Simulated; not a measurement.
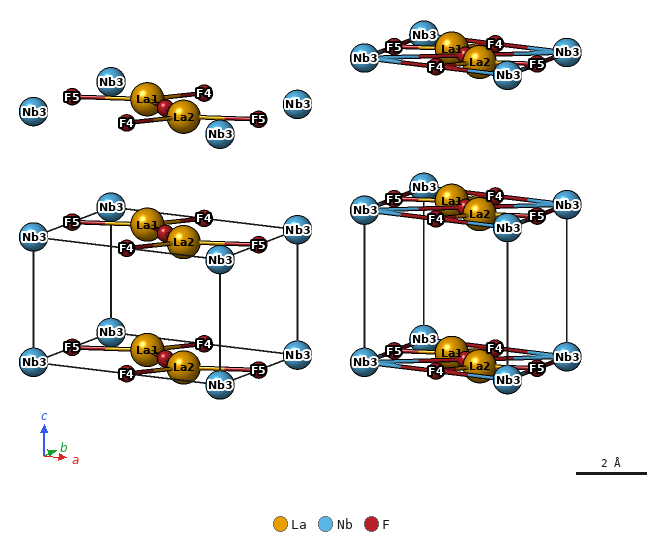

Two geometries of crystalline La$_{2}$NbF$_{3}$ (a generated structure, set up in P6/mmm) (coarse preliminary run), drawn at one scale. One is the start of a relaxation, the other its converged end. Style: ball-and-stick. Shown: the cell of the calculation, repeated 1 × 1 × 2 with one cell outlined, slightly off an axis.

These are results of DFT PBE, scalar-relativistic, plane waves, PAW, not measurements. (plane-wave cutoff 420 eV; k-point mesh 3 × 3 × 4; occupations gaussian; smearing width 0.1 eV; collinear spin; cell and atoms relaxed; force threshold 0.04 eV/Å; at most 70 steps)

Which of the two is the end point?

Answer. The left one is the relaxed one. Over 11 accepted moves (13 points after the start) the energy falls by 3918 meV per atom. All forces vanish by symmetry, so only the cell relaxes. The pressure goes from 84.56 to 0.35 GPa. At 2 points the geometry stayed and the basis and grid were re-selected for the new cell (energy shift of 236 meV per atom at most each time). No atom moves by more than 0.005 Å relative to the cell. Cell: a = b 5.971 → 7.788 Å (+30.4 %), c 4.396 → 3.622 Å (−17.6 %). Volume +40.1 %. Among the contacts that change: La–Nb 3.448 → 4.496 Å, La–La 3.448 → 4.496 Å, F–Nb 2.986 → 3.894 Å, F–La 1.724 → 2.248 Å. The space group stays P6/mmm (No. 191).

Limits of the set-up: without a dispersion correction the spacing of layers or molecules that only dispersion holds together is unreliable.

The PBE cell relaxation behind this (6 atoms in its input) took 2.7 min of wall time on one thread of Arm Neoverse V1, with a peak memory of 0.52 GiB. Command: `dft run input.yaml --threads 1 --pin off --max-ram 2560MiB --backend cpu --events-out ev --progress --plain --runs-dir out`. The host was shared, so the time is rough. The program was a development build.
